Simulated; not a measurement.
# Calculations on CH₆BFSSi

Part 1: Relaxation

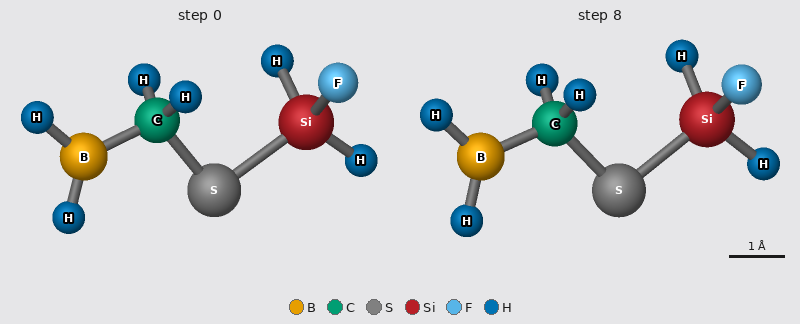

The structure of CH₆BFSSi before (left) and after (right) a relaxation, at one scale.

Style: ball-and-stick. Shown at a tilt.

The run was meant to prepare an end point of a later path (hydrogen shift) calculation, from a guessed geometry; whether the relaxed structure still is that end point isn't judged here.

The calculation used RKS r2SCANh-D4/def2-SVP. Set-up: no spin polarisation; force threshold 0.02 eV/Å; at most 50 steps.

> Summarise the run.

After 8 geometry steps the energy has fallen by 34.0 kJ/mol. The largest force component goes from 2 to 0.02 eV/Å. The atom that moves furthest after the best rigid fit is an H atom (0.14 Å). By element the largest moves are H 0.14 Å, F 0.11 Å, S 0.09 Å, C 0.07 Å, B 0.07 Å, Si 0.07 Å. Some distances before and after: H–Si 1.419 → 1.482 Å, F–Si 1.683 → 1.625 Å, B–H 1.150 → 1.204 Å, H–Si 1.539 → 1.486 Å. Bond angles that change, for instance: H–C–H 113.7° → 104.9°, B–C–S 107.9° → 114.7°, S–Si–H 105.7° → 111.1°. The run took 28 s on 2 threads of Intel(R) Xeon(R) Platinum 8488C (Sapphire Rapids), on a shared host, peak memory 0.28 GiB.

Part 2: Relaxation

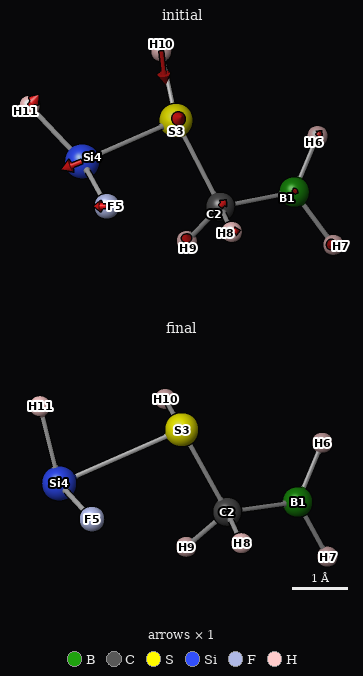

The structure of CH6BFSSi before (top) and after (bottom) a relaxation, at one scale. The red arrows give the displacements, at their true length.

Style: ball-and-stick. Shown at a tilt.

The run was meant to prepare an end point of a later path (hydrogen shift) calculation, from a guessed geometry; whether the relaxed structure still is that end point isn't judged here.

The calculation used RKS r2SCANh-D4/def2-SVP. Settings: no spin polarisation; force threshold 0.02 eV/Å; at most 50 steps.

**Summarise the run.**

After 13 accepted moves (14 points after the start) the energy has fallen by 310.7 kJ/mol. The largest force component goes from 3.5 to 0.018 eV/Å. The line search rejected the trial step at point 6 of the run, counted from 0. The atom that moves furthest after the best rigid fit is H10 (0.70 Å). Largest moves by element: H 0.70 Å, Si 0.47 Å, S 0.45 Å, F 0.29 Å, C 0.20 Å, B 0.11 Å. Some distances before and after: S3–Si4 2.134 → 2.491 Å, Si4–H11 1.419 → 1.543 Å, B1–H6 1.150 → 1.204 Å, C2–S3 1.792 → 1.827 Å. Among the angles between lasting bonds that change: C2–S3–H10 147.5° → 98.0°, S3–Si4–H11 111.9° → 84.8°, S3–Si4–F5 110.9° → 89.7°. Cost: 41 s on 2 threads of Intel(R) Xeon(R) Platinum 8488C (Sapphire Rapids), on a shared host, peak memory 0.3 GiB.

Part 3: Path

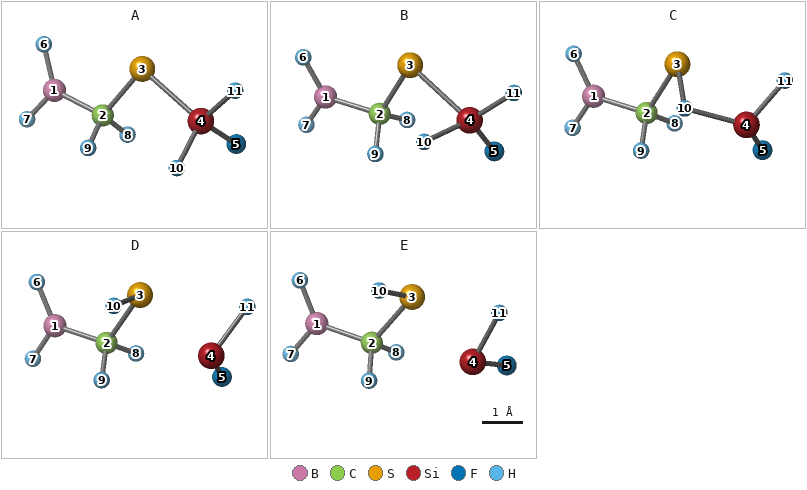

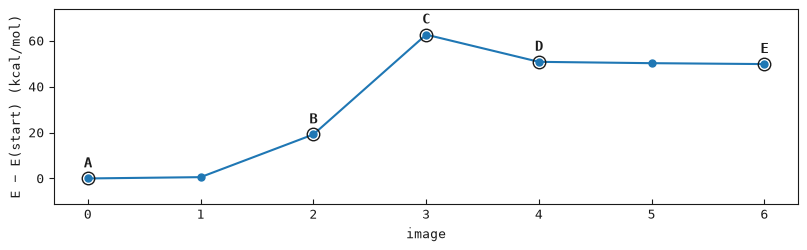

NEB run on CH$_{6}$BFSSi. Images are numbered from 0 (start) to 6 (end). Frames A to E are images 0, 2, 3, 4, 6. A ball-and-stick model, seen at a tilt.

Computed with an electronic-structure code, RKS r2SCANh-D4/def2-SVP. Set-up: 5 movable images; climbing image; force threshold 0.05 eV/Å; iteration limit 60; starting path through a guess of the saddle point.

Q: Describe the mechanism and the energy profile.

A: A hydrogen atom shifts from one atom to another. Breaking: Si4–H10 (1.49 → 1.66 at the top → 2.99 Å). Forming: S3–H10 (2.99 → 1.60 at the top → 1.35 Å). Forward barrier 62.7 kcal/mol, backward barrier 12.8 kcal/mol, with image 3 at the top; the reaction energy is +49.8 kcal/mol. The band converged in 19 iterations. The largest component of the band force went from 3.9 to 0.05 eV/Å. The climbing image converged on the top of the path. Its vibrational analysis gives one imaginary mode (732i cm⁻¹), as a transition state must have.

Cost: 3.6 min on 2 threads of Intel(R) Xeon(R) Platinum 8488C (Sapphire Rapids), with other jobs on the host, peak memory 0.29 GiB.
